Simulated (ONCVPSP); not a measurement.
# Pseudopotential generation, with input and output: Yb

- system: ytterbium (Yb, Z = 70), core [Kr] 4d10, reference valence 4f14 5s2 5p6 6s2, valence charge 24.
- method: ONCV potential, PBEsol, scalar-relativistic, made with ONCVPSP 4.0.1

The input:
```
# ATOM AND REFERENCE CONFIGURATION
# atsym  z   nc   nv     iexc    psfile
  Yb 70.00    9    4  -116133      upf
#
#   n    l    f
    1    0    2.00
    2    0    2.00
    2    1    6.00
    3    0    2.00
    3    1    6.00
    3    2   10.00
    4    0    2.00
    4    1    6.00
    4    2   10.00
    4    3   14.00
    5    0    2.00
    5    1    6.00
    6    0    2.00
#
# PSEUDOPOTENTIAL AND OPTIMIZATION
# lmax
    3
#
#   l,   rc,      ep,       ncon, nbas, qcut
    0    2.10    0.00    5    9    5.00
    1    1.50    0.00    3    6    5.70
    2    2.05    0.38    4    7    4.20
    3    1.05    0.00    5    9   14.90
#
# LOCAL POTENTIAL
# lloc, lpopt,  rc(5),   dvloc0
    4    5    0.85    3.00
#
# VANDERBILT-KLEINMAN-BYLANDER PROJECTORs
# l, nproj, debl
    0    2    3.10
    1    3    0.60
    2    3    0.70
    3    2    0.70
#
# MODEL CORE CHARGE
# icmod, fcfact, rcfact
    1    0.20    0.00
#
# LOG DERIVATIVE ANALYSIS
# epsh1, epsh2, depsh
   -4.00    5.00    0.02
#
# OUTPUT GRID
# rlmax, drl
    6.00    0.01
#
# TEST CONFIGURATIONS
# ncnf
    4
# nvcnf
#   n    l    f
    4
    4    3   14.00
    5    0    2.00
    5    1    6.00
    6    0    1.00
#
    4
    4    3   14.00
    5    0    2.00
    5    1    6.00
    6    0    0.00
#
    4
    4    3   13.00
    5    0    2.00
    5    1    6.00
    6    0    0.00
#
    5
    4    3   14.00
    5    0    2.00
    5    1    6.00
    6    0    1.50
    5    2    0.50
#
```

Hardware: 1 CPU thread, shared host.

Run as:
```bash
oncvpsp.x < Yb.dat > Yb.out
```

Log (extracts):
```
ONCVPSP  (Optimized Norm-Conservinng Vanderbilt PSeudopotential)
scalar-relativistic version 4.0.1

ONCVPSP  (Optimized Norm-Conservinng Vanderbilt PSeudopotential)
scalar-relativistic version 4.0.1 03/01/2019

While it is not required under the terms of the GNU GPL, it is
suggested that you cite D. R. Hamann, Phys. Rev. B 88, 085117 (2013)
in any publication utilizing these pseudopotentials.

LXC   Exchange
LXC     Perdew, Burke & Ernzerhof SOL (GGA)
LXC   Correlation
LXC     Perdew, Burke & Ernzerhof SOL (GGA)

sratom123: lschfb convergence ERROR n,l,iter=   4   3   2
```

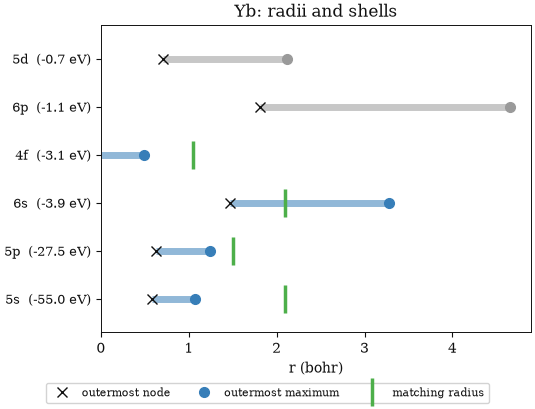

Fig. 1: Outer shells of the all-electron reference atom: each bar runs from the outermost node (or the nucleus) to the outermost maximum of u(r); the tick is the radius chosen for the pseudo-wave. Shells without a tick have no pseudo-wave of their own. Levels, nodes and maxima are from ld1.x, scalar-relativistic.

- Radii against the shells: 5s: 2.10 bohr, outside the maximum; 5p: 1.50 bohr, outside the maximum; 6s: 2.10 bohr, between node and maximum; 4f: 1.05 bohr, outside the maximum.

What the run reported:

| quantity | value |
| --- | --- |
| outcome | refused by the program |

Diagnosis:

The generator stopped with the message “sratom123: lschfb convergence ERROR n,l,iter= 4 3 2”. In words: the all-electron bound-state solver failed for one shell.

Timing: the ONCVPSP run behind this lasted 0.04 s of wall time on one thread (processor not recorded).
